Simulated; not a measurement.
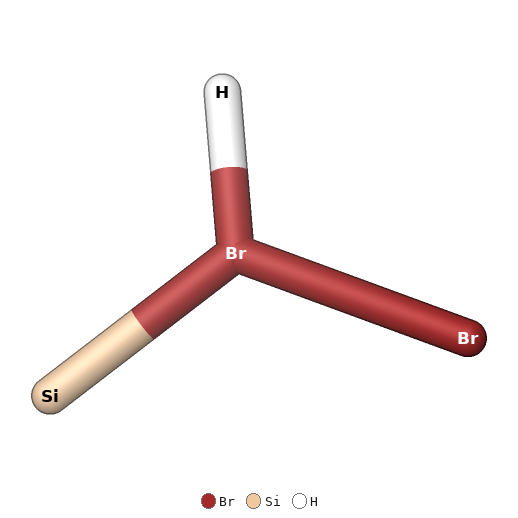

The picture shows the input geometry.

Input file:

```yaml
crystal:
  periodic: [false, false, false]
  atoms:
    - {symbol: Br, position_ang: [0.072684, 0.105990, 0.063152]}
    - {symbol: Si, position_ang: [-2.032143, 0.146083, 0.102121]}
    - {symbol: Br, position_ang: [1.289924, -1.663317, -1.008240]}
    - {symbol: H, position_ang: [0.839095, 1.223677, 0.729100]}
basis:
  gaussian: {orbitals: def2-SVP}
total_charge: 1
hamiltonian: {xc: pbe, dispersion: d4}
relax: {f_tol: 0.03, max_steps: 250}
```

It was started with:

```sh
dft run in.yaml --threads 2 --pin off --events-out ev --progress --plain --max-ram 4352MiB
```

What the program printed (its end):

```
944 factors; their error is unknown
mean field -147934.00114954 eV, -5436.4742689783 hartree, gradient 7.8e-5 eV, S^2 0.000000; 1 other end points of the search recorded, 0 dependent functions left out
the calculation of the forces begins
reference -147934.00118380 eV, -5436.4742702373 hartree; 42, 42 occupied and 45, 45 virtual orbitals, 944 factors
Total energy: -147934.09113396 eV, -5436.4775758446 hartree
Atom 0 at    -1.439375    -0.373492    -0.214164 Å, force    -0.003890     0.002382     0.001459 eV/Å
Atom 1 at    -2.870553     0.991345     0.615776 Å, force    -0.000276     0.000209     0.000128 eV/Å
Atom 2 at     1.889874    -0.942881    -0.579740 Å, force     0.007756    -0.005863    -0.003577 eV/Å
Atom 3 at     2.589614     0.137461     0.064261 Å, force    -0.003590     0.003271     0.001991 eV/Å
Dipole moment:    -1.579903     0.989323     0.605439 e Å
```

Timing: the calculation behind this (4 atoms in its input) needed 27 s on 2 threads of Arm Neoverse V2. The host was shared, so the time is rough. The program was a development build.
